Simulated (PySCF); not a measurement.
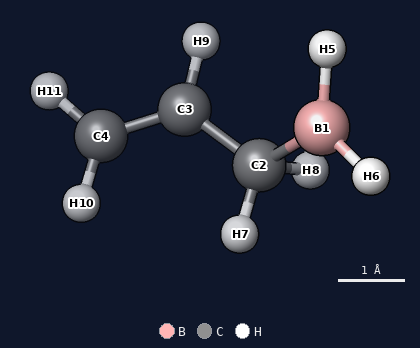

Fig. 1: The structure as given in the input (ball-and-stick view, seen at a tilt; atoms are numbered from 1 in the order of the input).

**What a change does: NMR shielding calculation on C3H7B**

System: C3H7B.
Method of run 1: GIAO PBE0/6-31G* NMR shielding, non-relativistic, gas phase (PySCF 2.14.0).

The geometry comes from this level: PBE0-D3(BJ)/def2-SVP. Text and figures count atoms from 1; the logs count them from 0 in places.

**Input file, run 1**
```
{"job": {"kind": "nmr", "xc": "PBE0", "basis": "6-31G*", "pop": true}, "charge": 0, "multiplicity": 1}
B     -1.809845     0.255831     0.220423
C     -0.496921    -0.254050    -0.436649
C      0.758986    -0.230755     0.368621
C      1.927227     0.266259    -0.040925
H     -1.923578     0.304216     1.424987
H     -2.770564     0.512576    -0.469505
H     -0.347058     0.110559    -1.465713
H     -0.835573    -1.315441    -0.569893
H      0.684122    -0.637214     1.385565
H      2.049318     0.689230    -1.043560
H      2.803147     0.275025     0.612093
```

The first line tells a small driver script what to run in PySCF; the rest is the geometry in Å.

Command:
```bash
OMP_NUM_THREADS=1 python <driver script> task.json out
```

Hardware: 1 CPU thread, shared host.

**Output (run 1)**
```
coarse grid: 8688 points
cycle   1  E = -143.1329793828  dE =  1.445e-01  |g| = 3.390e-01  |ddm| = 2.752e+00
cycle   2  E = -143.1365116382  dE = -3.532e-03  |g| = 3.273e-01  |ddm| = 6.804e-01
cycle   3  E = -143.1661811166  dE = -2.967e-02  |g| = 2.027e-02  |ddm| = 3.536e-01
cycle   4  E = -143.1662819419  dE = -1.008e-04  |g| = 9.181e-03  |ddm| = 3.137e-02
cycle   5  E = -143.1663051462  dE = -2.320e-05  |g| = 2.859e-03  |ddm| = 1.055e-02
cycle   6  E = -143.1663069018  dE = -1.756e-06  |g| = 1.268e-03  |ddm| = 3.369e-03
final grid: 82440 points
cycle   7  E = -143.1341988596  dE = -1.355e-05  |g| = 6.295e-03  |ddm| = 1.620e-02
cycle   8  E = -143.1341941523  dE =  4.707e-06  |g| = 7.664e-03  |ddm| = 1.443e-02
cycle   9  E = -143.1342098473  dE = -1.570e-05  |g| = 1.418e-03  |ddm| = 7.907e-03
cycle  10  E = -143.1342103718  dE = -5.244e-07  |g| = 1.396e-04  |ddm| = 1.207e-03
cycle  11  E = -143.1342103770  dE = -5.240e-09  |g| = 3.593e-05  |ddm| = 1.625e-04
cycle  12  E = -143.1342103773  dE = -3.519e-10  |g| = 8.159e-06  |ddm| = 3.942e-05
converged SCF energy = -143.1342103773

GIAO shielding tensors (ppm)
atom      isotropic    diamagn.    paramagn.     s11        s22        s33       span
  0 B       34.660     195.654    -160.994    -30.260      1.510    132.730    162.990
  1 C      150.831     247.054     -96.224    123.834    155.941    172.717     48.883
  2 C       63.043     251.483    -188.440    -42.997     70.964    161.160    204.156
  3 C       84.028     256.900    -172.872    -14.221    101.208    165.096    179.318
  4 H       24.126      29.714      -5.588     17.795     26.918     27.664      9.869
  5 H       24.219      29.268      -5.049     18.236     26.650     27.770      9.534
  6 H       28.581      30.388      -1.807     25.350     29.125     31.267      5.917
  7 H       30.469      28.483       1.986     25.634     30.399     35.373      9.739
  8 H       25.478      30.066      -4.588     24.039     24.720     27.675      3.636
  9 H       26.921      31.248      -4.327     24.374     26.181     30.207      5.833
 10 H       26.976      29.365      -2.389     24.496     26.122     30.310      5.815
```

For run 2 the input was changed thus:
```diff
-"basis": "6-31G*"
+"basis": "def2-TZVP"
```

Predict how the results change.

The total energy of run 2 is 34.4 kcal/mol lower, which measures the change of settings and not a stability. The HOMO goes from −6.96 to −7.24 eV. The LUMO goes from −0.89 to −1.29 eV. Of all shieldings, the largest change is that of C3, by −22.6 ppm. The number of SCF iterations is the same. The basis functions go from 70 to 166.

**Output (run 2)**
```
coarse grid: 8688 points
cycle   1  E = -143.1646582108  dE =  1.391e-01  |g| = 3.456e-01  |ddm| = 2.228e+00
cycle   2  E = -143.1639537703  dE =  7.044e-04  |g| = 3.569e-01  |ddm| = 5.486e-01
cycle   3  E = -143.1979649013  dE = -3.401e-02  |g| = 2.374e-02  |ddm| = 3.004e-01
cycle   4  E = -143.1980998497  dE = -1.349e-04  |g| = 1.043e-02  |ddm| = 2.823e-02
cycle   5  E = -143.1981311246  dE = -3.127e-05  |g| = 2.479e-03  |ddm| = 9.941e-03
cycle   6  E = -143.1981321872  dE = -1.063e-06  |g| = 1.344e-03  |ddm| = 2.254e-03
final grid: 82440 points
cycle   7  E = -143.1890382336  dE = -3.622e-05  |g| = 5.944e-03  |ddm| = 4.129e-02
cycle   8  E = -143.1890360021  dE =  2.231e-06  |g| = 6.606e-03  |ddm| = 9.213e-03
cycle   9  E = -143.1890469736  dE = -1.097e-05  |g| = 9.091e-04  |ddm| = 4.679e-03
cycle  10  E = -143.1890471675  dE = -1.939e-07  |g| = 3.152e-04  |ddm| = 7.570e-04
cycle  11  E = -143.1890471927  dE = -2.527e-08  |g| = 5.813e-05  |ddm| = 2.293e-04
cycle  12  E = -143.1890471936  dE = -9.141e-10  |g| = 8.441e-06  |ddm| = 4.483e-05
converged SCF energy = -143.1890471936

GIAO shielding tensors (ppm)
atom      isotropic    diamagn.    paramagn.     s11        s22        s33       span
  0 B       19.531     195.595    -176.064    -51.419    -16.661    126.673    178.091
  1 C      138.666     242.915    -104.249    107.643    145.688    162.665     55.022
  2 C       40.476     252.377    -211.900    -78.932     48.840    151.521    230.452
  3 C       68.608     253.714    -185.107    -41.291     89.670    157.443    198.733
  4 H       23.871      29.610      -5.739     17.124     27.133     27.355     10.231
  5 H       23.853      29.290      -5.437     17.563     26.769     27.227      9.664
  6 H       27.926      30.233      -2.307     24.986     28.331     30.460      5.474
  7 H       29.826      28.117       1.709     25.038     29.694     34.747      9.710
  8 H       24.841      30.791      -5.950     22.811     24.357     27.357      4.546
  9 H       26.300      30.973      -4.673     23.640     25.841     29.419      5.779
 10 H       26.383      29.587      -3.205     23.874     25.525     29.749      5.875
```

**The two runs side by side**

```tsv
quantity	run 1	run 2
outcome	converged	converged
total energy (hartree)	−143.134210	−143.189047
HOMO (eV)	−6.96	−7.24
LUMO (eV)	−0.89	−1.29
dipole moment (D)	0.55	0.52
shielding of B1 (ppm)	34.7	19.5
shielding of C2 (ppm)	150.8	138.7
shielding of C3 (ppm)	63.0	40.5
shielding of C4 (ppm)	84.0	68.6
shielding of H7 (ppm)	28.6	27.9
shielding of H8 (ppm)	30.5	29.8
shielding of H9 (ppm)	25.5	24.8
SCF iterations	12	12
basis functions	70	166
wall time (shared host)	3.2 s	8.7 s
```

Hardware for the timed runs behind this: one thread of Arm Neoverse V2. The machines were shared with other jobs.
